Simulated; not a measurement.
CmPt$_{2}$: single-point calculation (part 1 of 2)

CmPt$_{2}$ (6 atoms in the cell), computed with DFT PBE + D3(BJ)+U, scalar-relativistic, plane waves, PAW, Ueff = 4 eV on Cm f, spin-polarised.

It belongs to a series of runs on one base structure; here: volume × 0.98. Figures and captions count atoms from 1; the log counts them from 0 in places.

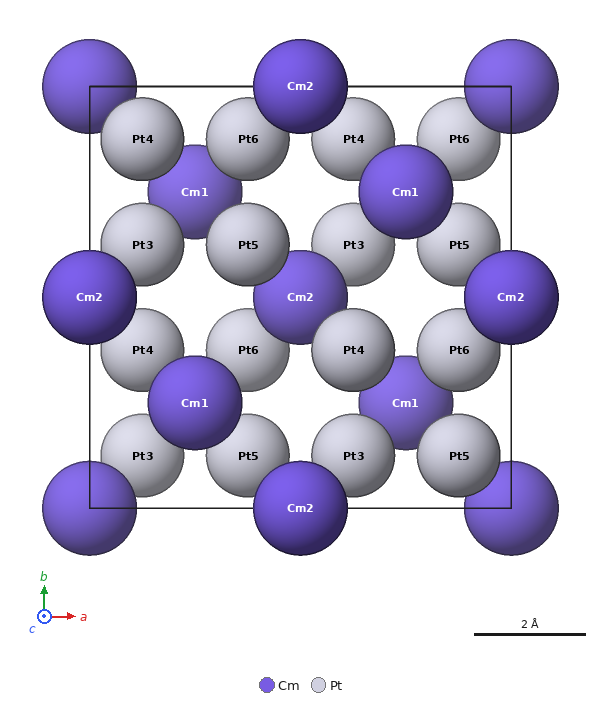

Fig. 1: The input geometry (spheres-only view of the cell 4 times as large as that of the calculation, set on its symmetry axes, along the c axis; atoms are numbered from 1 in the order of the input).

Input file
```yaml
crystal:
  lattice:
    - [0.0, 3.8017414707, 3.8017414707]
    - [3.8017414707, 0.0, 3.8017414707]
    - [3.8017414707, 3.8017414707, 0.0]
  atoms:
    - { symbol: Cm, position: [0.75, 0.75, 0.75], spin: 7.64 }
    - { symbol: Cm, position: [0.5, 0.5, 0.5], spin: 7.64 }
    - { symbol: Pt, position: [0.125, 0.125, 0.125] }
    - { symbol: Pt, position: [0.625, 0.125, 0.125] }
    - { symbol: Pt, position: [0.125, 0.625, 0.125] }
    - { symbol: Pt, position: [0.125, 0.125, 0.625] }
basis:
  ecutwfc: 420
  ecutrho_ratio: 4
kpoints:
  mp_grid: { grid: [6, 6, 6] }
hamiltonian:
  xc: pbe
  dispersion: d3bj
  hubbard:
    sites:
      - { species: Cm, l: f, u_eff: 4.0, starting_ns: start.occupation_matrices }
    ns_hold: { iters: 6 }
scf:
  occupations: { method: gaussian, width: 0.05 }
  lower_state_search: "off"
output:
  forces: true
  stress: true
  eigenvalues: true
  populations: true
  hubbard: { sites: [{ species: Cm, l: f }] }
magnetization:
  spin_polarized: true
```

Machine: 8 threads of Arm Neoverse V2, 24 GiB of memory available, shared host.

Command:
```bash
dft run input.yaml --threads 8 --pin off --max-ram 12288MiB --backend cpu --events-out ev --progress --plain --runs-dir out
```

Output
```
Cm: projections on atomic orbitals take those of the free atom [Xe 4f14 5d10] 5f7 6s2 6p6 6d1 7s2, of charge +0.00 (hamiltonian.pseudopotentials.projection_atoms); the dataset's partial waves leave at most 1.5e-4 of an orbital's norm unspanned inside its sphere
Pt: projections on atomic orbitals take those of the free atom [Kr 4d10 4f14] 5s2 5p6 5d9 6s1, of charge +0.00 (hamiltonian.pseudopotentials.projection_atoms); the dataset's partial waves leave at most 9.1e-5 of an orbital's norm unspanned inside its sphere
hamiltonian.hubbard.sites[].starting_ns: atoms 0, 1 take their starting occupation matrices from start.occupation_matrices, whose run converged (SHA-256 )
Engine: dft, aarch64-unknown-linux-gnu
Pseudopotentials: kind: paw
Pseudopotential: Cm, paw, valence charge 18, recommended cutoff 420 eV (normal), Cm.paw
Pseudopotential: Pt, paw, valence charge 18, recommended cutoff 420 eV (normal), Pt.paw
Functional definition: PBE
  parameter kappa = 0.804
  parameter beta = 0.06672455060314922
  exchange = pbe_x(kappa = kappa, mu = beta*pi^2/3)
  correlation = pbe_c(beta = beta)
Crystal: 6 atoms, lattice volume = 109.895 Å³
Basis set: ecut = 420 eV, 2109 PW (Γ), exchange–correlation on 72×72×72 points (8 copies of the dense FFT grid, shifted against one another)
Bands: 74, of which v1, the nominal top of the filled ones, is band 54 counted from 1 (53 counted from 0)
Symmetry: 48 space group operations
Space group: Fd-3m (ITA 227), of the structure as read, at distance tolerance 4.8e-5 Å
Magnetic group: BNS 227.128 (UNI 1630), of the structure as read, at distance tolerance 4.8e-5 Å
k-points: 16 of 216
Non-local potential: Cm, projectors of the file, l = 0: 3, l = 1: 2, l = 2: 2, l = 3: 3
Non-local potential: Pt, projectors of the file, l = 0: 3, l = 1: 2, l = 2: 2, l = 3: 1
PAW form: soft (Blöchl's): semilocal exchange-correlation on the pseudo side does not see the compensation charge
PAW one-centre angular grid: Cm, 590 points (default); XC on 64 Gauss nodes
PAW one-centre angular grid: Pt, 590 points (default); XC on 64 Gauss nodes
Initial density: superposition of atomic densities (chi_scale 0.1, normalization cell, long waves kept (reshape's long-wave potential 0.00 eV rms))
Starting moments: Σ|m| = 15.28 μB on 2 of 6 sites
Initial wavefunctions: pseudopotential atomic-orbital guess
Functional: x = pbe(κ = 0.804, μ = 0.2195149727645171), c = pbe(β = 0.06672455060314922)
SCF iter   1: F=—  HF=-82510.704255 eV  |F-HF|=—  |Δ(HF+E_count)|=         —  Δρ=2.69e-1 (↑1.90e-1 ↓2.69e-1)  dr2=4.88e2  dr2_m=4.98e0  M=8.406 μB ∫|m|=8.951 μB  β_m=0.30  ethr=3.10e-3  ⟨swp⟩=4.6  Hψ=6904  notcnv=0  defer=9
preconditioner: auto → Kerker (q_TF=auto, 2.720 Å⁻¹)  [metal: Δε(μ)=0.004 eV  Ē_g=9.807 eV  σ=0.050 eV  W_gap=0.04  n_scr=26 (ndim 8)  ℏωp=30.1 eV  f_vac=0.000  D(μ)=22.05/eV (n_scr^D=410)]
spin=Collinear: Kerker preconditioning applied to the charge; magnetization (m = ρ↑ − ρ↓) channel mixes plain (no charge-response kernel on spin).
SCF iter   2: F=—  HF=-82493.044450 eV  |F-HF|=—  |Δ(HF+E_count)|=    1.77e1  Δρ=1.64e-1 (↑4.92e-2 ↓1.64e-1)  dr2=1.41e1  dr2_m=1.10e1  M=14.258 μB ∫|m|=14.655 μB  β_m=1.00  ethr=3.10e-3  ⟨swp⟩=3.9  Hψ=5573  notcnv=0  defer=243
SCF iter   3: F=—  HF=-82486.178079 eV  |F-HF|=—  |Δ(HF+E_count)|=    6.87e0  Δρ=5.42e-2 (↑2.23e-2 ↓5.42e-2)  dr2=5.11e0  dr2_m=2.97e-1  M=14.359 μB ∫|m|=14.713 μB  β_m=1.00  ethr=3.10e-3  ⟨swp⟩=2.4  Hψ=4438  notcnv=0  defer=223
SCF iter   4: F=—  HF=-82488.186448 eV  |F-HF|=—  |Δ(HF+E_count)|=    2.01e0  Δρ=1.32e-2 (↑1.32e-2 ↓1.32e-2)  dr2=1.01e-1  dr2_m=1.39e-1  M=14.382 μB ∫|m|=14.691 μB  β_m=0.30  ethr=3.10e-3  ⟨swp⟩=2.7  Hψ=4628  notcnv=0  defer=222
Mixer restart at iter 4: flushing history
spin-set hold released at iteration 4 (site moments contracting): the magnetisation degrees of freedom join the quasi-Newton model from the next iteration; the mixer history was flushed
SCF iter   5: F=—  HF=-82489.909865 eV  |F-HF|=—  |Δ(HF+E_count)|=    1.72e0  Δρ=9.22e-3 (↑7.76e-3 ↓9.22e-3)  dr2=8.15e-2  dr2_m=5.07e-2  M=14.357 μB ∫|m|=14.659 μB  β_m=0.61  ethr=9.37e-5  ⟨swp⟩=2.5  Hψ=4222  notcnv=0  defer=222
SCF iter   6: F=—  HF=-82491.631056 eV  |F-HF|=—  |Δ(HF+E_count)|=    1.72e0  Δρ=1.81e-3 (↑1.79e-3 ↓1.81e-3)  dr2=1.09e-2  dr2_m=5.12e-4  M=14.282 μB ∫|m|=14.573 μB  β_m=0.62  ethr=7.54e-5  ⟨swp⟩=2.5  Hψ=4566  notcnv=0  defer=222
SCF iter   7: F=—  HF=-82491.636369 eV  |F-HF|=—  |Δ(HF+E_count)|=   5.31e-3  Δρ=9.58e-4 (↑8.99e-4 ↓9.58e-4)  dr2=3.22e-3  dr2_m=1.19e-4  M=14.263 μB ∫|m|=14.548 μB  β_m=0.62  ethr=1.01e-5  ⟨swp⟩=2.0  Hψ=3706  notcnv=0  defer=222
Mixer restart at iter 7: flushing history
SCF iter   8: F=—  HF=-82491.636930 eV  |F-HF|=—  |Δ(HF+E_count)|=         —  Δρ=2.95e-4 (↑2.95e-4 ↓2.82e-4)  dr2=2.20e-4  dr2_m=1.33e-5  M=14.244 μB ∫|m|=14.518 μB  β_m=0.62  ethr=2.98e-6  ⟨swp⟩=2.0  Hψ=3543  notcnv=0  defer=222
SCF iter   9: F=—  HF=-82491.636963 eV  |F-HF|=—  |Δ(HF+E_count)|=   3.35e-5  Δρ=1.69e-4 (↑1.54e-4 ↓1.69e-4)  dr2=7.33e-5  dr2_m=4.86e-6  M=14.242 μB ∫|m|=14.514 μB  β_m=0.81  ethr=2.04e-7  ⟨swp⟩=1.1  Hψ=2148  notcnv=0  defer=222
SCF iter  10: F=—  HF=-82491.636979 eV  |F-HF|=—  |Δ(HF+E_count)|=   1.60e-5  Δρ=2.87e-5 (↑2.87e-5 ↓2.79e-5)  dr2=3.89e-6  dr2_m=1.41e-7  M=14.239 μB ∫|m|=14.508 μB  β_m=0.90  ethr=6.79e-8  ⟨swp⟩=2.0  Hψ=3271  notcnv=0  defer=222
SCF iter  11: F=—  HF=-82491.636979 eV  |F-HF|=—  |Δ(HF+E_count)|=   3.54e-7  Δρ=1.28e-5 (↑9.45e-6 ↓1.28e-5)  dr2=5.72e-7  dr2_m=5.01e-9  M=14.239 μB ∫|m|=14.508 μB  β_m=0.84  ethr=3.60e-9  ⟨swp⟩=2.1  Hψ=3304  notcnv=0  defer=222
SCF iter  12: F=-82491.636979 eV  HF=-82491.636979 eV  |F-HF|=1.54e-8  |Δ(HF+E_count)|=   4.94e-8  Δρ=3.15e-6 (↑3.15e-6 ↓2.22e-6)  dr2=2.44e-8  dr2_m=3.27e-9  M=14.239 μB ∫|m|=14.507 μB  ethr=9.26e-11  ⟨swp⟩=10.1  Hψ=8675  notcnv=0
SCF 1 converged in 12 iterations: F = -82491.636979 eV  dr2 = 2.44e-8
  greatest PAW one-centre occupation: 1.000 electrons in one spin orbital (limit 2), on the Pt atom at site 3 (counted from 0), in its partial waves of l = 0
```

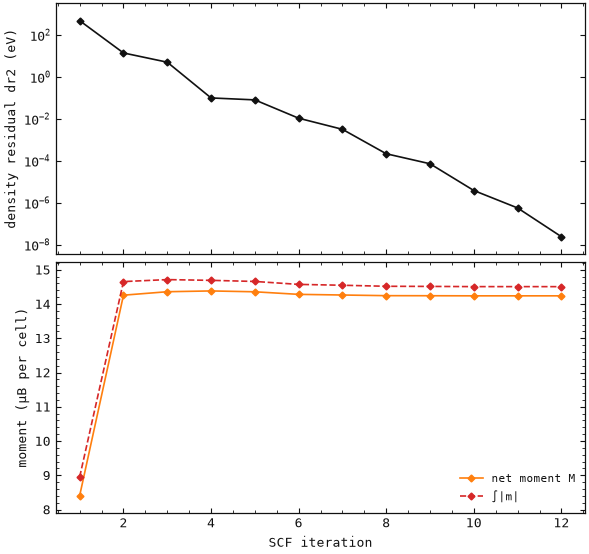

Fig. 2: Convergence of the self-consistent field: density residual dr2 and magnetic moment against the SCF iteration. The residual falls at every step. The net moment goes from 8.4 to 14.2 μB per cell.

```
SCF converged after 12 iterations
Magnetization: 14.2389 μB (61.1195 up, 46.8805 down)
Absolute magnetization: 14.5079 μB (∫|ρ↑−ρ↓|, with the PAW one-centre terms)
Spin contamination: 0.0605 ħ² per cell (⟨S²⟩ above its minimum at these occupations)
Per-site moments (μB) at R_I (Å): [(6.927272273049043, 1.30029796960035), (6.9272722730490415, 1.30029796960035), (-0.03164731679550643, 1.1088978343781615), (-0.03164731679550622, 1.1088978343781615), (-0.03164731679550643, 1.1088978343781615), (-0.03164731679550715, 1.1088978343781615)]
Free energy (F): -82491.636979 eV
Harris-Foulkes:  -82491.636979 eV  (|F-HF|=1.54e-8)
Internal energy: -82491.631792 eV  (E = F + TS)
E sigma→0 (E₀):  -82491.634386 eV
Entropy (-TS):   -0.005187 eV (-0.865 meV/atom)
Fermi energy:    21.805481 eV
--- Per-component energies (eV) ---
  E_band       = -392.002293
  E_kinetic    = 3279.972588
  E_local      = -9548.958960  (includes V_loc(G=0)·N_el)
  E_nonlocal   = 2353.333549
  E_hartree    = 3633.295959
  E_xc         = -1409.121332
  E_vxc        = -1609.026636  (∫ρ·V_xc dr)
  E_hubbard    = 0.512087  (on-site DFT+U / exact-exchange correction)
  E_vhub       = -27.306915  (the Hubbard potential's part of the band-sum identity)
  E_paw        = -65625.041290  (= ΣΔE_a)
  E_vpaw       = -2106.598402  (= ΣTr[D̂ρ^β])
  E_aug_tail   = 0.000675  (compensation charges beyond the density's cutoff)
  E_ewald      = -15169.771746
  E_disp       = -5.853322  (pairwise vdW)
  E_smearing   = -0.005187  (= −TS)
  E_closure    = -0.000000  (closes the sum)
  Σ components = -82491.636979   (vs F -82491.636979, Δ=0.00e0)
--- Specified on-site occupations, and those of the state reported ---
  electrons in the specified blocks: 14.1580 specified, 14.1656 found
  site 0 (l=f) ↓: largest change of an orbital's occupation 0.0010; electrons 0.1009 specified, 0.1063 found; spectral distance 0.0021
  site 1 (l=f) ↓: largest change of an orbital's occupation 0.0010; electrons 0.1009 specified, 0.1063 found; spectral distance 0.0021
  site 0 (l=f) ↑: largest change of an orbital's occupation 0.0003; electrons 6.9781 specified, 6.9765 found; spectral distance 0.0006
  site 1 (l=f) ↑: largest change of an orbital's occupation 0.0003; electrons 6.9781 specified, 6.9765 found; spectral distance 0.0006
--- Forces (eV/Å), atoms counted from 1 ---
  atom   1  Cm    -0.00000000    -0.00000000    -0.00000000
  atom   2  Cm    -0.00000000    -0.00000000     0.00000000
  atom   3  Pt     0.00000000    -0.00000000    -0.00000000
  atom   4  Pt     0.00000000    -0.00000000     0.00000000
  atom   5  Pt     0.00000000     0.00000000     0.00000000
  atom   6  Pt     0.00000000    -0.00000000     0.00000000
  max |Σ_I F_I| component: 9.25e-18 eV/Å
--- Stress (GPa, compression-positive) ---
        3.767132       0.000000       0.000000
       -0.000000       3.767132      -0.000000
        0.000000       0.000000       3.767132
  P = ⅓ Tr σ = 3.7671 GPa (37.671 kbar)
--- Band table (eV; the first three rows and the last of 32) ---
```

Run time: the run behind this (6 atoms in its input) took 3.5 s of wall time on 8 threads of Arm Neoverse V2. The machine was shared, so the time is rough. The program was a development build.
